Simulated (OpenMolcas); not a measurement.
# C6H6O3 (1,2,4-benzenetriol): a chain of runs

We compute a single-point energy (singlet C6H6O3, HF/ANO-RCC-MB), then the vertical excitations (singlet C6H6O3, CASSCF(8,8)/ANO-RCC-VDZ), then the excited states (singlet C6H6O3, CASPT2(8,8)/ANO-RCC-VDZ), then a single-point energy (doublet [C6H6O3]+, CASPT2(7,8)/ANO-RCC-VDZ) of C6H6O3. 

Program for the calculation: OpenMolcas 26.06.

**1. The molecule**

C6H6O3 has 15 atoms, charge 0, and is taken as a singlet. As SMILES, `Oc1ccc(O)c(O)c1`. The shape is that of a GFN2-xTB optimisation. This is one conformer, not always the lowest.

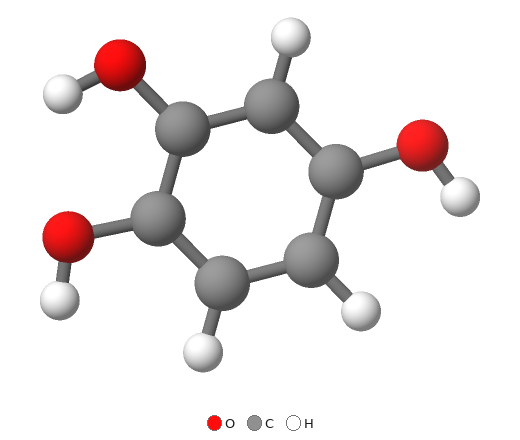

Viewed from a chosen angle; oxygen red, carbon grey, hydrogen white.

**2. The energy at HF/ANO-RCC-MB (DKH2) (run 1)**

The input, step1.inp:

```
* C6H6O3 Hartree-Fock
&GATEWAY
COORD
15
bohr
O      3.48894465     2.67156251     3.32138264
C      1.93027965     1.42428658     1.69661501
C      2.66731063     0.80252889    -0.74043249
C      1.00969957    -0.46812296    -2.32305922
C     -1.37311280    -1.11936037    -1.48738454
O     -3.11236003    -2.38337928    -2.96292049
C     -2.12603638    -0.49416338     0.97589237
O     -4.46324965    -1.12769406     1.81152926
C     -0.46908672     0.77310585     2.54969408
H      5.08219165     3.00923768     2.50358476
H      4.52933337     1.30330631    -1.41468677
H      1.58806914    -0.95155269    -4.22242295
H     -2.38485327    -2.70497287    -4.59838396
H     -5.32483248    -1.99158236     0.45043512
H     -1.04229734     1.25678126     4.44015719
BASIS = ANO-RCC-MB
GROUP = NoSym
&SEWARD
&SCF
PRORBITALS = 0
```

The run is started by

```sh
$ export MOLCAS_MEM=1860
$ pymolcas step1.inp > step1.log
```

Output (excerpt; [...] marks lines left out):

```text
--- Start Module: gateway ---
[...]
--- Stop Module: gateway /rc=_RC_ALL_IS_WELL_ ---
--- Start Module: seward ---
[...]
      Basis functions           51
--- Stop Module: seward /rc=_RC_ALL_IS_WELL_ ---
[...]
--- Start Module: scf ---
[...]
       Convergence after  11 Iterations
[...]
::    Total SCF energy                               -455.0351649391
[...]
      Total spin, S                                     0.0000000000
[...]
      Total electronic charge=   66.000000
      Total            charge=   -0.000000
[...]
      Dipole Moment (debye):
      Origin of the operator (angstrom)=   -0.1815   -0.0104    0.1675
                   X=  2.2841E+00               Y= -5.2005E-01               Z= -3.8354E+00           Total=  4.4942E+00
      Quadrupole Moment (debye*angstrom):
[...]
--- Stop Module: scf /rc=_RC_ALL_IS_WELL_ ---
[...]
```

It took 11 s on 1 thread of Arm Neoverse V1, shared host; peak memory 0.41 GiB.

**3. The excited states at CASSCF(8,8)/ANO-RCC-VDZ (DKH2, RICD fitting, 3 states averaged) (run 2)**

The input, step2.inp:

```
>>> EXPORT MOLCAS_PRINT=2
&gateway
coord
15
bohr
O      3.48894465     2.67156251     3.32138264
C      1.93027965     1.42428658     1.69661501
C      2.66731063     0.80252889    -0.74043249
C      1.00969957    -0.46812296    -2.32305922
C     -1.37311280    -1.11936037    -1.48738454
O     -3.11236003    -2.38337928    -2.96292049
C     -2.12603638    -0.49416338     0.97589237
O     -4.46324965    -1.12769406     1.81152926
C     -0.46908672     0.77310585     2.54969408
H      5.08219165     3.00923768     2.50358476
H      4.52933337     1.30330631    -1.41468677
H      1.58806914    -0.95155269    -4.22242295
H     -2.38485327    -2.70497287    -4.59838396
H     -5.32483248    -1.99158236     0.45043512
H     -1.04229734     1.25678126     4.44015719
basis=ANO-RCC-MB
group=NoSym
&seward
&rasscf
fileorb=$CurrDir/step1.ScfOrb
spin=1
nactel=8 0 0
inactive=29
ras2=8
ciroot=3 3 1
orblisting=Nothing
>>> COPY $Project.RunFile RUNFIL1
>>> COPY $Project.RasOrb INPORB
&gateway
coord
15
bohr
O      3.48894465     2.67156251     3.32138264
C      1.93027965     1.42428658     1.69661501
C      2.66731063     0.80252889    -0.74043249
C      1.00969957    -0.46812296    -2.32305922
C     -1.37311280    -1.11936037    -1.48738454
O     -3.11236003    -2.38337928    -2.96292049
C     -2.12603638    -0.49416338     0.97589237
O     -4.46324965    -1.12769406     1.81152926
C     -0.46908672     0.77310585     2.54969408
H      5.08219165     3.00923768     2.50358476
H      4.52933337     1.30330631    -1.41468677
H      1.58806914    -0.95155269    -4.22242295
H     -2.38485327    -2.70497287    -4.59838396
H     -5.32483248    -1.99158236     0.45043512
H     -1.04229734     1.25678126     4.44015719
basis=ANO-RCC-VDZ
group=NoSym
ricd
&seward
>>> COPY $Project.RunFile RUNFIL2
&expbas
&rasscf
fileorb=$Project.ExpOrb
spin=1
nactel=8 0 0
inactive=29
ras2=8
ciroot=3 3 1
orblisting=Nothing
```

The run is started by

```sh
$ export MOLCAS_MEM=1860
$ pymolcas step2.inp > step2.log
```

Output (excerpt; [...] marks lines left out):

```text
--- Start Module: gateway ---
[...]
--- Stop Module: gateway /rc=_RC_ALL_IS_WELL_ ---
[...]
      Basis functions           51
[...]
      Number of active orbitals                  8
[...]
      Spin quantum number                      0.0
[...]
      Active orbitals                            8
[...]
      Number of CSFs                          1764
[...]
      Number of root(s) required                 3
[...]
      Convergence after 23 iterations
[...]
      Natural orbitals and occupation numbers for root  1
      sym 1:   1.981805   1.954222   1.884118   1.880676   0.119279   0.116860   0.018241   0.044799
      Natural orbitals and occupation numbers for root  2
      sym 1:   1.981715   1.852688   1.513255   1.352935   0.652519   0.494526   0.018329   0.134033
      Natural orbitals and occupation numbers for root  3
      sym 1:   1.981503   1.588139   1.721155   1.081236   0.356166   0.947021   0.018533   0.306247
      ************************************************************************************************************************
      *                                                    Final results                                                     *
[...]
::    RASSCF root number  1 Total energy:   -455.13568766
::    RASSCF root number  2 Total energy:   -454.94724293
::    RASSCF root number  3 Total energy:   -454.82879112
[...]
      Basis functions           93
[...]
      Convergence after 18 iterations
[...]
      Natural orbitals and occupation numbers for root  1
      sym 1:   1.979645   1.959732   1.896892   1.895326   0.106604   0.102545   0.020358   0.038900
      Natural orbitals and occupation numbers for root  2
      sym 1:   1.979542   1.865295   1.546825   1.340540   0.675339   0.458976   0.020465   0.113018
      Natural orbitals and occupation numbers for root  3
      sym 1:   1.979418   1.798235   1.185299   1.736494   0.914116   0.225599   0.020586   0.140252
      ************************************************************************************************************************
      *                                                    Final results                                                     *
[...]
::    RASSCF root number  1 Total energy:   -455.53143821
::    RASSCF root number  2 Total energy:   -455.34764696
::    RASSCF root number  3 Total energy:   -455.23575405
[...]
      Total electronic charge=   66.000000
      Total            charge=   -0.000000
[...]
```

It took 25 s on 1 thread of Arm Neoverse V1, shared host; peak memory 0.41 GiB.

The roots found:

```
excited state  energy (eV)
            1        5.001
            2        8.046
```

(Part 1 of 2 ends here.)
